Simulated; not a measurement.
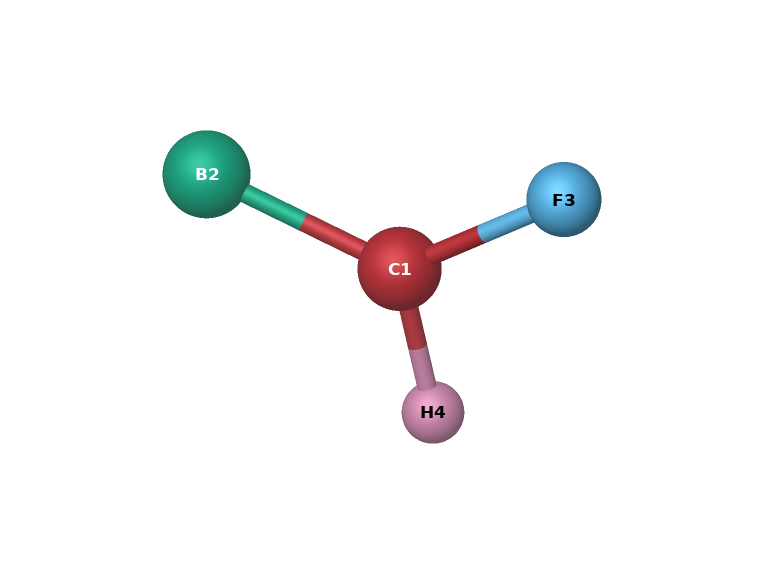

Numbered structure. State: charge −1, singlet. The computed structure is the end point of a PBE0-D4/def2-TZVPD optimisation. No frequency run is at hand to confirm it as a minimum.

> What is the geometry at C1?

C1 has 3 neighbours (B2 at 1.45, F3 at 1.39, H4 at 1.09 Å); the arrangement is trigonal planar.

Cost: a run of the PBE0-D4/def2-TZVPD calculation behind this (4 atoms in its input) took 3.6 s of wall time on 2 threads of AMD EPYC 9R45. The host was shared with other jobs. The program was a development build.
